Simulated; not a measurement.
## Electronic structure of C$_{2}$H$_{3}$N···NH$_{2}$ (doublet) in real space

The calculation's input:

```
crystal:
  periodic: [false, false, false]
  atoms:
    - {symbol: H, position_ang: [1.118003, 0.275340, -0.330160]}
    - {symbol: C, position_ang: [0.600126, 0.060649, -1.267259]}
    - {symbol: C, position_ang: [-0.772606, -0.287275, -0.965063]}
    - {symbol: N, position_ang: [-1.856572, -0.559711, -0.695668]}
    - {symbol: N, position_ang: [0.063530, 0.184240, 2.070270]}
    - {symbol: H, position_ang: [1.094936, -0.768199, -1.775446]}
    - {symbol: H, position_ang: [0.631876, 0.941006, -1.910762]}
    - {symbol: H, position_ang: [-0.881792, -0.094275, 1.782111]}
    - {symbol: H, position_ang: [0.002500, 0.248226, 3.091875]}
basis:
  gaussian: {orbitals: def2-TZVPP}
magnetization: {spin_polarized: true, initial_magnetization: 1}
hamiltonian: {xc: pbe0, dispersion: d4}
output: {orbitals: {seedname: orbitals}}
```

Run with:

```sh
dft run in.yaml --threads 4 --pin off --events-out ev --progress --plain --max-ram 9574MiB
```

The reactant side of a reaction path; geometry: PBE0-D4/def2-TZVP.

These are results of an electronic-structure code, UKS PBE0-D4/def2-TZVPP, not measurements.

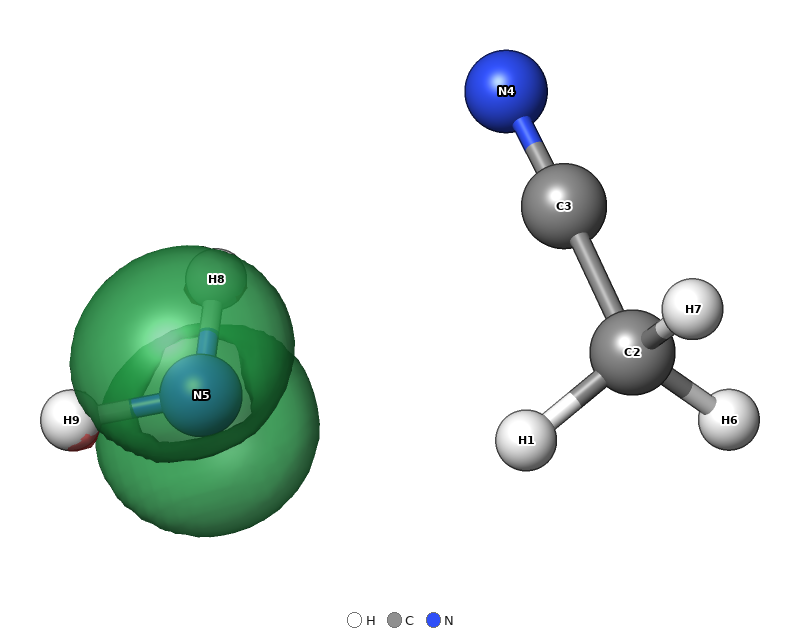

Figure 1. Isosurfaces of the spin density at +0.04 (green) and −0.04 e/Å³ (red), seen at a tilt.

**Where is the unpaired spin?**

The unpaired spin (1 electron) lies mostly on N5 (about 0.9), in electrons by Hirshfeld's partition.

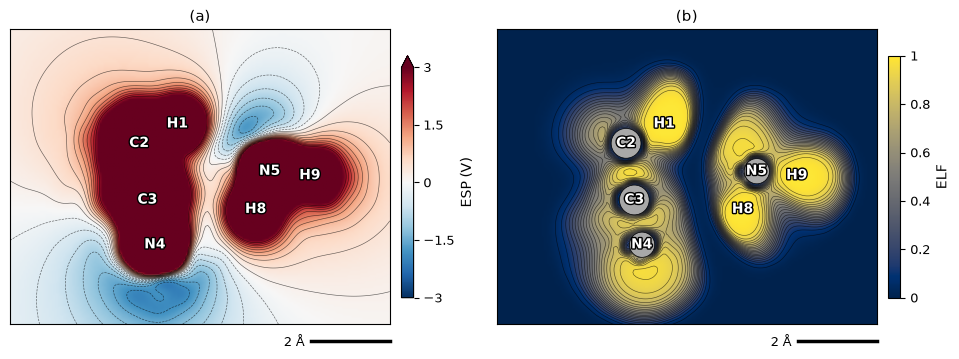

Figure 2. (a) electrostatic potential; (b) ELF on the plane of atoms H8, N5 and H9. Grey discs cover the atomic cores in the ELF map.

**What do the fields say about this system?**

The plane passes through H, C and N nuclei. N5···H1 (2.62 Å): the ELF dips to about 0 between them (a non-bonded, intermolecular contact). C–N (1.15 Å): the ELF peaks at about 0.85 between the atoms (a multiple bond). C–C (1.45 Å): the ELF peaks at about 0.95 between the atoms: localised, covalent bonding. N–H (1.03 Å): the ELF climbs to about 1 towards the hydrogen, as it does in any bond to H: an ordinary covalent bond to hydrogen. C–H (1.09 Å): the ELF climbs to about 1 towards the hydrogen (a covalent bond by its length). The ELF also peaks beside N4 and N5, away from the bonds: non-bonding electrons, paired or unpaired. Outside the dense part of the complex the potential is most negative (−2.1 V) near N4.

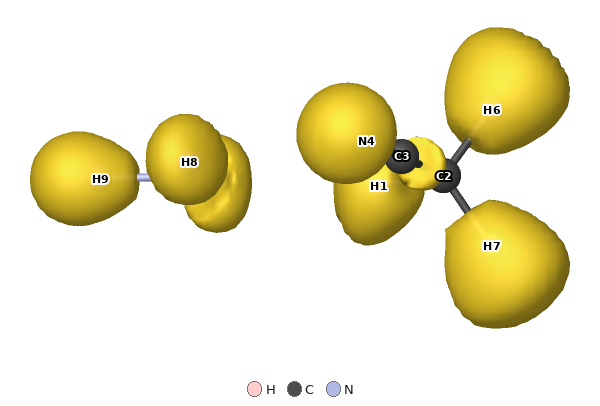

Figure 3. Isosurface of the ELF at 0.9 (yellow), seen from one side. Only the valence region is drawn (cores and ρ < 0.01 e/Å³ removed).

**Where are the electrons localised?**

The surface consists of one region between bonded C–C atoms (shared pairs), five regions around hydrogen nuclei and two lobes on N, pointing away from the bonds (non-bonding electrons).

Cost: the PBE0-D4/def2-TZVPP run behind this (9 atoms in its input) took 2.2 s of wall time on 4 threads of Arm Neoverse V1. The host was shared, so the time is rough. The program was a development build.
